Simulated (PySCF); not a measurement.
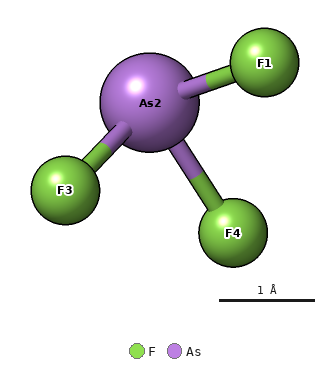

Figure 1. The input geometry (ball-and-stick view, seen at a tilt; atoms are numbered from 1 in the order of the input). Bond lengths as drawn: As–F 1.72 Å.

# Geometry relaxation, with input and output: AsF$_{3}$

- system: AsF$_{3}$ (arsenic trifluoride), SMILES F[As](F)F
- method: HF/3-21G, RHF (PySCF 2.14.0)

The geometry comes from this level: GFN2-xTB symmetrised. Figures and captions count atoms from 1; the log counts them from 0 in places.

## The input (job.py)
```python
import numpy
from pyscf import gto, scf, symm
from pyscf.hessian import thermo
from pyscf.geomopt.geometric_solver import kernel as optimise

molecule = gto.M(
    atom='''
F     -0.401688     1.149262     2.632904
As    -0.537051    -0.531516    -0.145554
F      2.646518    -1.183787    -0.094524
F     -0.126935     2.130596    -1.964380
''',
    spin=0,
    basis='3-21g',
    charge=0,
    verbose=3,
    max_memory=1860,
    unit='bohr',
)

mf = scf.RHF(molecule)
mf.conv_tol = 1e-10
converged, mol_eq = optimise(mf, maxsteps=80)
print('converged:', converged)
print(mol_eq.tostring())

mf.reset(mol_eq)
molecule = mol_eq
mf.kernel()
e_tot = mf.e_tot
print('E = %.10f Eh' % e_tot)
hess = mf.Hessian().kernel()
modes = thermo.harmonic_analysis(molecule, hess)
print('frequencies (1/cm)', numpy.round(modes['freq_wavenumber'], 1))
symm.geom.TOLERANCE = 1e-3  # for the symmetry number
th = thermo.thermo(mf, modes['freq_au'], 298.15, 101325)
thermo.dump_thermo(molecule, th)
```

Run as:
```bash
OMP_NUM_THREADS=1 python job.py
```

## What the program printed
```
#|     Arguments passed to driver run_optimizer():      |#
customengine              <pyscf.geomopt.geometric_solver.PySCFEngine object>
maxiter                   80
----------------------------------------------------------
Custom engine selected.
Bonds will be generated from interatomic distances less than 1.20 times sum of covalent radii
12 internal coordinates being used (instead of 12 Cartesians)
Internal coordinate system (atoms numbered from 1):
Distance 1-2
Distance 2-3
Distance 2-4
Angle 1-2-3
Angle 1-2-4
Angle 3-2-4
Translation-X 1-4
Translation-Y 1-4
Translation-Z 1-4
Rotation-A 1-4
Rotation-B 1-4
Rotation-C 1-4
<class 'geometric.internal.Distance'> : 3
<class 'geometric.internal.Angle'> : 3
<class 'geometric.internal.TranslationX'> : 1
<class 'geometric.internal.TranslationY'> : 1
<class 'geometric.internal.TranslationZ'> : 1
<class 'geometric.internal.RotationA'> : 1
<class 'geometric.internal.RotationB'> : 1
<class 'geometric.internal.RotationC'> : 1
> ===== Optimization Info: ====
> Job type: Energy minimization
> Maximum number of optimization cycles: 80
> Initial / maximum trust radius (Angstrom): 0.100 / 0.300
> Convergence Criteria:
> Will converge when all 5 criteria are reached:
>  |Delta-E| < 1.00e-06
>  RMS-Grad  < 3.00e-04
>  Max-Grad  < 4.50e-04
>  RMS-Disp  < 1.20e-03
>  Max-Disp  < 1.80e-03
> === End Optimization Info ===

Geometry optimization cycle 1
Cartesian coordinates (Angstrom)
 Atom        New coordinates             dX        dY        dZ
   F  -0.212564   0.608163   1.393273    0.000000  0.000000 -0.000000
  As  -0.284195  -0.281266  -0.077024    0.000000  0.000000  0.000000
   F   1.400477  -0.626433  -0.050020    0.000000  0.000000  0.000000
   F  -0.067171   1.127463  -1.039505    0.000000  0.000000  0.000000
converged SCF energy = -2520.22734899895
--------------- RHF_Scanner gradients ---------------
         x                y                z
0 F     0.0058665964     0.0153801480     0.0185601830
1 As    -0.0381675599    -0.0377737672    -0.0103443499
2 F     0.0247338023     0.0009396408     0.0016787704
3 F     0.0075671612     0.0214539785    -0.0098946035
----------------------------------------------
cycle 1: E = -2520.227349  dE = -2520.23  norm(grad) = 0.0695483
Step    0 : Gradient = 3.477e-02/5.469e-02 (rms/max) Energy = -2520.2273489989
Hessian Eigenvalues: 5.00000e-02 5.00000e-02 5.00000e-02 ... 3.36000e-01 3.36001e-01 3.36001e-01

Geometry optimization cycle 2
Cartesian coordinates (Angstrom)
 Atom        New coordinates             dX        dY        dZ
   F  -0.229026   0.595181   1.394680   -0.016462 -0.012982  0.001407
  As  -0.241921  -0.239427  -0.065566    0.042275  0.041839  0.011457
   F   1.390539  -0.644408  -0.054451   -0.009939 -0.017975 -0.004431
   F  -0.083045   1.116581  -1.047938   -0.015874 -0.010882 -0.008433
converged SCF energy = -2520.23035574866
--------------- RHF_Scanner gradients ---------------
         x                y                z
0 F    -0.0020728580    -0.0033158762    -0.0028029326
1 As     0.0089348348     0.0088426870     0.0024215568
2 F    -0.0045645348    -0.0014088086    -0.0005735176
3 F    -0.0022974421    -0.0041180022     0.0009548934
----------------------------------------------
cycle 2: E = -2520.23035575  dE = -0.00300675  norm(grad) = 0.0152752
Step    1 : Displace = 3.533e-02/6.057e-02 (rms/max) Trust = 1.000e-01 (=) Grad = 7.638e-03/1.280e-02 (rms/max) E (change) = -2520.2303557487 (-3.007e-03) Quality = 0.791
Hessian Eigenvalues: 5.00000e-02 5.00000e-02 5.00000e-02 ... 3.36001e-01 3.36001e-01 3.82011e-01

Geometry optimization cycle 3
Cartesian coordinates (Angstrom)
 Atom        New coordinates             dX        dY        dZ
   F  -0.221718   0.597759   1.388408    0.007309  0.002578 -0.006272
  As  -0.253844  -0.251228  -0.068798   -0.011924 -0.011801 -0.003232
   F   1.388672  -0.634808  -0.052513   -0.001866  0.009600  0.001938
   F  -0.076564   1.116205  -1.040373    0.006482 -0.000376  0.007566
converged SCF energy = -2520.23054881855
--------------- RHF_Scanner gradients ---------------
         x                y                z
0 F     0.0004441657     0.0000811038    -0.0005150442
1 As    -0.0005623812    -0.0005565801    -0.0001524189
2 F    -0.0002622741     0.0006218042     0.0001170557
3 F     0.0003804895    -0.0001463279     0.0005504074
----------------------------------------------
cycle 3: E = -2520.23054882  dE = -0.00019307  norm(grad) = 0.00143411
Step    2 : Displace = 1.215e-02/1.708e-02 (rms/max) Trust = 1.414e-01 (+) Grad = 7.171e-04/8.058e-04 (rms/max) E (change) = -2520.2305488185 (-1.931e-04) Quality = 0.852
Hessian Eigenvalues: 5.00000e-02 5.00000e-02 5.00000e-02 ... 3.36001e-01 3.36001e-01 3.95121e-01

Geometry optimization cycle 4
Cartesian coordinates (Angstrom)
 Atom        New coordinates             dX        dY        dZ
   F  -0.223638   0.597679   1.391115   -0.001920 -0.000079  0.002707
  As  -0.251996  -0.249399  -0.068297    0.001849  0.001829  0.000501
   F   1.390340  -0.637634  -0.053017    0.001668 -0.002826 -0.000503
   F  -0.078160   1.117281  -1.043077   -0.001597  0.001076 -0.002705
converged SCF energy = -2520.23055501773
--------------- RHF_Scanner gradients ---------------
         x                y                z
0 F    -0.0000603795     0.0001755013     0.0004006389
1 As    -0.0003242633    -0.0003209150    -0.0000878833
2 F     0.0004032346    -0.0001793395    -0.0000141828
3 F    -0.0000185918     0.0003247532    -0.0002985728
----------------------------------------------
cycle 4: E = -2520.23055502  dE = -6.19918e-06  norm(grad) = 0.000894837
Step    3 : Displace = 3.165e-03/3.320e-03 (rms/max) Trust = 2.000e-01 (+) Grad = 4.474e-04/4.646e-04 (rms/max) E (change) = -2520.2305550177 (-6.199e-06) Quality = 0.738
Hessian Eigenvalues: 5.00000e-02 5.00000e-02 5.00000e-02 ... 3.36001e-01 3.45492e-01 4.38080e-01

Geometry optimization cycle 5
Cartesian coordinates (Angstrom)
 Atom        New coordinates             dX        dY        dZ
   F  -0.223319   0.597580   1.390466    0.000319 -0.000099 -0.000649
  As  -0.252062  -0.249464  -0.068315   -0.000066 -0.000065 -0.000018
   F   1.389842  -0.637108  -0.052934   -0.000499  0.000527  0.000083
   F  -0.077915   1.116918  -1.042493    0.000245 -0.000362  0.000584
converged SCF energy = -2520.23055576147
--------------- RHF_Scanner gradients ---------------
         x                y                z
0 F    -0.0000075016    -0.0000258740    -0.0000347358
1 As     0.0000621407     0.0000614988     0.0000168417
2 F    -0.0000438604     0.0000019538    -0.0000022042
3 F    -0.0000107787    -0.0000375786     0.0000200984
----------------------------------------------
cycle 5: E = -2520.23055576  dE = -7.43737e-07  norm(grad) = 0.00011715
```

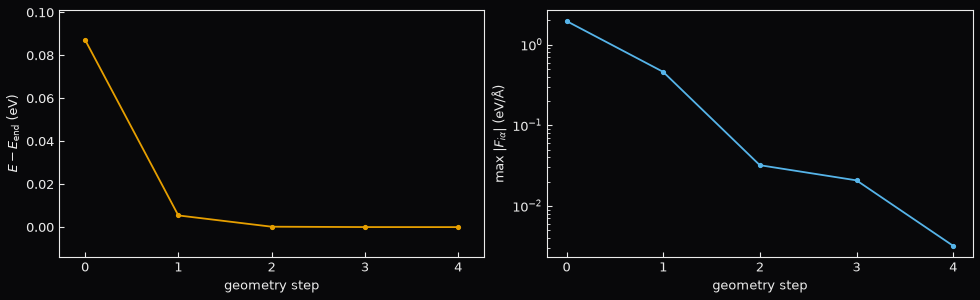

Figure 2. Progress of the relaxation, step by step (steps are counted from 0).

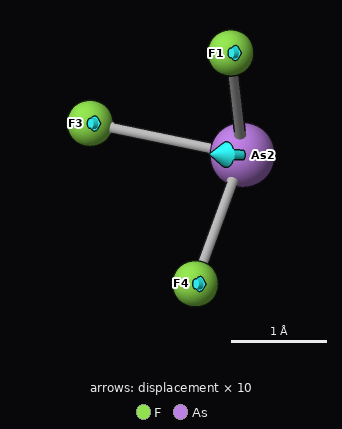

Figure 3. The starting structure with the displacements as teal arrows, magnified 10 times (ball-and-stick view, seen at a tilt). The two geometries are laid on each other by the best rigid fit. The atom that moves furthest after the best rigid fit is As2 (0.046 Å). Largest moves by element: As 0.046 Å, F 0.015 Å. Among the contacts that change: As2–F3 1.720 → 1.687 Å. Among the angles that change: F1–As2–F3 92.8° → 95.2°. The energy falls by 0.087 eV in 4 geometry steps. The largest force component goes from 2 to 0.0032 eV/Å. (Atoms are counted from 1 in the order of the input.)

```
Step    4 : Displace = 6.339e-04/7.300e-04 (rms/max) Trust = 2.000e-01 (=) Grad = 5.858e-05/8.903e-05 (rms/max) E (change) = -2520.2305557615 (-7.437e-07) Quality = 0.930
Hessian Eigenvalues: 5.00000e-02 5.00000e-02 5.00000e-02 ... 3.36001e-01 3.45492e-01 4.38080e-01
Converged! =D

converged: True
F          -0.22331861        0.59758005        1.39046579
As         -0.25206170       -0.24946405       -0.06831489
F           1.38984174       -0.63710750       -0.05293407
F          -0.07791481        1.11691835       -1.04249297
converged SCF energy = -2520.23055576147
E = -2520.2305557615 Eh
frequencies (1/cm) [286.9 286.9 377.7 849.1 849.1 865.5]
temperature 298.1500 [K]
pressure 101325.00 [Pa]
Rotational constants [GHz] 6.00780 6.00780 4.28350
Symmetry number 3
Zero-point energy (ZPE) 0.00801 [Eh]   21025.509 [J/mol]
                           tot       elec      trans        rot        vib
Entropy [J/mol/K]       284.679      0.000    169.635     96.072     18.973
Cv [J/mol/K]             52.595      0.000     12.472     12.472     27.652
Cp [J/mol/K]             60.910      0.000     20.786     12.472     27.652
Internal energy [J/mol]                      3718.434   3718.434  24694.585
Internal energy [Eh]   -2520.21832  -2520.23056
Enthalpy [J/mol]                             6197.391   3718.434  24694.585
Enthalpy [Eh]          -2520.21737
Gibbs free energy [J/mol]                  -44379.210 -24925.339  19037.896
Gibbs free energy [Eh] -2520.24970
```

## Trajectory as extended XYZ (Å, eV, eV/Å), 5 frames, from step=0 to step=4
```
4
Properties=species:S:1:pos:R:3:forces:R:3 step=0 energy=-68578.87982
F    -0.2126    0.6082    1.3933   -0.3017  -0.7909  -0.9544
As   -0.2842   -0.2813   -0.0770    1.9627   1.9424   0.5319
F     1.4005   -0.6264   -0.0500   -1.2719  -0.0483  -0.0863
F    -0.0672    1.1275   -1.0395   -0.3891  -1.1032   0.5088
4
Properties=species:S:1:pos:R:3:forces:R:3 step=1 energy=-68578.96164
F    -0.2290    0.5952    1.3947    0.1066   0.1705   0.1441
As   -0.2419   -0.2394   -0.0656   -0.4594  -0.4547  -0.1245
F     1.3905   -0.6444   -0.0545    0.2347   0.0724   0.0295
F    -0.0830    1.1166   -1.0479    0.1181   0.2118  -0.0491
4
Properties=species:S:1:pos:R:3:forces:R:3 step=2 energy=-68578.96689
F    -0.2217    0.5978    1.3884   -0.0228  -0.0042   0.0265
As   -0.2538   -0.2512   -0.0688    0.0289   0.0286   0.0078
F     1.3887   -0.6348   -0.0525    0.0135  -0.0320  -0.0060
F    -0.0766    1.1162   -1.0404   -0.0196   0.0075  -0.0283
4
Properties=species:S:1:pos:R:3:forces:R:3 step=3 energy=-68578.96706
F    -0.2236    0.5977    1.3911    0.0031  -0.0090  -0.0206
As   -0.2520   -0.2494   -0.0683    0.0167   0.0165   0.0045
F     1.3903   -0.6376   -0.0530   -0.0207   0.0092   0.0007
F    -0.0782    1.1173   -1.0431    0.0010  -0.0167   0.0154
4
Properties=species:S:1:pos:R:3:forces:R:3 step=4 energy=-68578.96708
F    -0.2233    0.5976    1.3905    0.0004   0.0013   0.0018
As   -0.2521   -0.2495   -0.0683   -0.0032  -0.0032  -0.0009
F     1.3898   -0.6371   -0.0529    0.0023  -0.0001   0.0001
F    -0.0779    1.1169   -1.0425    0.0006   0.0019  -0.0010
```

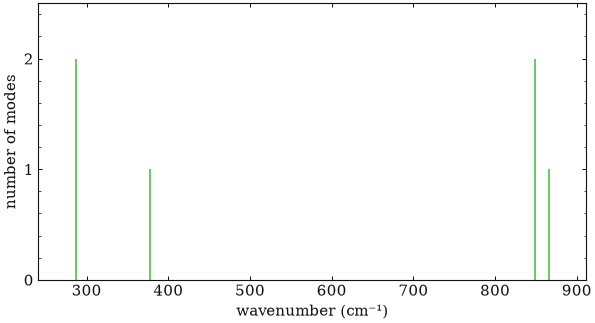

Figure 4. Harmonic vibrational wavenumbers from the force constants; neighbouring modes closer than 3 cm⁻¹ are counted in one stick. 6 modes from 287 to 865 cm⁻¹, none imaginary.

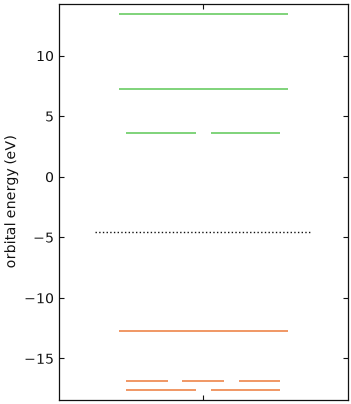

Figure 5. Orbital energies near the frontier; the dotted line parts filled from empty levels, and levels within 0.02 eV of each other stand side by side. Highest filled −12.71 eV, lowest empty 3.61 eV, 16.32 eV apart.

## Summary

| quantity | value |
| --- | --- |
| outcome | converged |
| total energy | −2520.230556 hartree |
| basis functions | 49 |
| HOMO | −12.71 eV |
| LUMO | 3.61 eV |
| zero-point energy | 0.008008 hartree |
| dipole moment | 3.32 D |
| wavenumbers, lowest and highest | 287 and 865 cm⁻¹ |
| hardware | 1 thread of Arm Neoverse V1, 24 GiB of memory available, shared host |
| wall time | 11 s |
| peak memory | 0.14 GiB |
